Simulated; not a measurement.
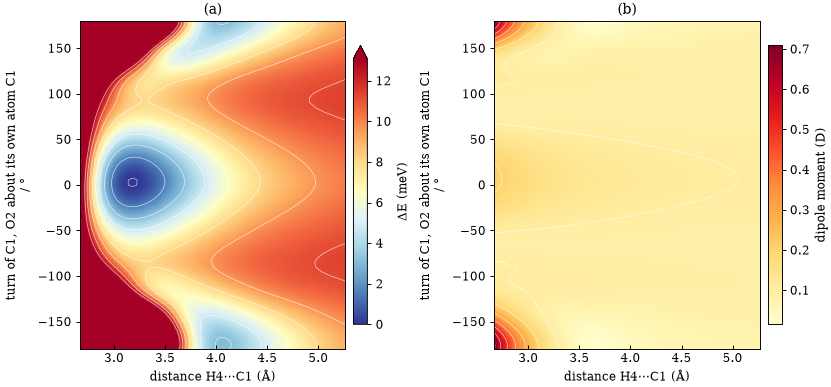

The pair CO···H₂. The turn is about an axis along (0.75, 0.65, 0.11) in the frame of the relaxed pair, normal to the line between the partners. Coordinates scanned: (1) distance H4···C1; (2) turn of C1, O2 about its own atom C1. Grid: 13 × 12 points. Points are written as (first, second). Energies: meV, counted from the lowest grid point. Theory: RKS wB97X-V/def2-TZVPD.

Panel (a) is the energy; panel (b) is the computed dipole moment, in D.

Drawn: a smooth colour map with a few white contour lines, one colour for all values above the top of the scale. Between grid points the surface is interpolated.

### How does the dipole moment vary over the map, and what is it at the lowest grid point?

Leaving out the highest fifth of the energies, it runs from 0.02 D at (3.651 Å, −180°) to 0.21 D at (2.666 Å, 0°). At the lowest grid point, (3.224 Å, 0°), it is 0.15 D.

| second ↓, first → | 2.666 | 2.746 | 2.878 | 3.039 | 3.224 | 3.429 | 3.651 | 3.889 | 4.140 | 4.404 | 4.680 | 4.968 | 5.266 |
| --- | --- | --- | --- | --- | --- | --- | --- | --- | --- | --- | --- | --- | --- |
| 150 | 0.22 | 0.18 | 0.14 | 0.10 | 0.08 | 0.07 | 0.07 | 0.08 | 0.08 | 0.08 | 0.08 | 0.08 | 0.09 |
| 120 | 0.11 | 0.10 | 0.10 | 0.10 | 0.09 | 0.09 | 0.09 | 0.09 | 0.09 | 0.09 | 0.09 | 0.09 | 0.09 |
| 90 | 0.08 | 0.08 | 0.08 | 0.09 | 0.09 | 0.09 | 0.09 | 0.09 | 0.09 | 0.09 | 0.09 | 0.09 | 0.09 |
| 60 | 0.11 | 0.11 | 0.11 | 0.10 | 0.10 | 0.10 | 0.10 | 0.09 | 0.09 | 0.09 | 0.09 | 0.09 | 0.09 |
| 30 | 0.19 | 0.18 | 0.16 | 0.15 | 0.14 | 0.13 | 0.12 | 0.11 | 0.11 | 0.10 | 0.10 | 0.10 | 0.10 |
| 0 | 0.21 | 0.20 | 0.18 | 0.16 | 0.15 | 0.14 | 0.13 | 0.12 | 0.11 | 0.11 | 0.10 | 0.10 | 0.10 |
| −30 | 0.16 | 0.15 | 0.14 | 0.13 | 0.12 | 0.11 | 0.11 | 0.10 | 0.10 | 0.10 | 0.10 | 0.09 | 0.09 |
| −60 | 0.09 | 0.09 | 0.09 | 0.09 | 0.09 | 0.09 | 0.09 | 0.09 | 0.09 | 0.09 | 0.09 | 0.09 | 0.09 |
| −90 | 0.10 | 0.10 | 0.10 | 0.10 | 0.10 | 0.10 | 0.09 | 0.09 | 0.09 | 0.09 | 0.09 | 0.09 | 0.09 |
| −120 | 0.14 | 0.12 | 0.11 | 0.10 | 0.09 | 0.09 | 0.09 | 0.09 | 0.09 | 0.09 | 0.09 | 0.09 | 0.09 |
| −150 | 0.42 | 0.34 | 0.24 | 0.15 | 0.09 | 0.05 | 0.05 | 0.06 | 0.07 | 0.07 | 0.08 | 0.08 | 0.08 |
| −180 | 0.71 | 0.57 | 0.39 | 0.24 | 0.13 | 0.05 | 0.02 | 0.03 | 0.05 | 0.06 | 0.07 | 0.07 | 0.08 |

Time and hardware: the run behind this (4 atoms in its input) took 11 min on one thread of Arm Neoverse V1. The command was `dft run input.yaml --threads 1 --pin off --max-ram 2560MiB --backend cpu --events-out ev --progress --plain --runs-dir out`. The host was shared with other jobs. The program was a development build.
